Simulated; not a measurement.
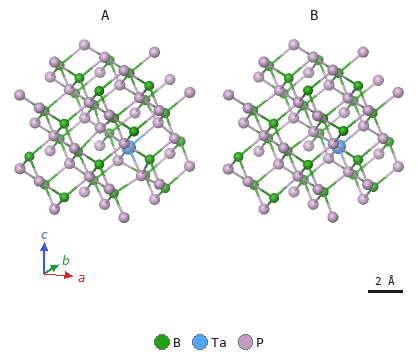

Two geometries of a defect cell of composition B31TaP32, drawn at one scale. One is the start of a relaxation, the other its converged end. The picture is a ball-and-stick view of the atoms within 5.8 Å of the atom that moves most (axes of the cell of the calculation (origin shifted)), seen slightly off an axis.

Computed with DFT, PBEsol, PAW, plane waves. (plane-wave cutoff 420 eV; k-point mesh 1 × 1 × 1; mesh shifted by (0.25, 0.25, 0.25); no spin polarisation; atoms relaxed in a fixed cell; force threshold 0.03 eV/Å; at most 80 steps)

### Which one is relaxed?

Structure A is the relaxed one. The atoms of the start lie slightly off their symmetric places, so part of the fall in energy undoes that. Over 5 geometry steps the energy falls by 8.632 eV per cell of the calculation. The largest force component goes from 8.6 to 0.019 eV/Å. The atom that moves furthest is a P atom (0.37 Å along [−2 −2 3]). Largest moves by element: P 0.37 Å, B 0.13 Å, Ta 0.07 Å. The cell doesn't change. Among the contacts that change: P–Ta 1.961 → 2.311 Å, P–Ta 1.936 → 2.278 Å, P–Ta 1.957 → 2.278 Å, B–P 2.030 → 1.928 Å. Bond angles that change, for instance: B–P–Ta 113.2° → 99.1°, P–B–P 111.2° → 99.9°, B–P–Ta 109.8° → 98.9°. Cost: 27 s on 7 threads of Arm Neoverse-V2, peak memory 1.4 GiB.
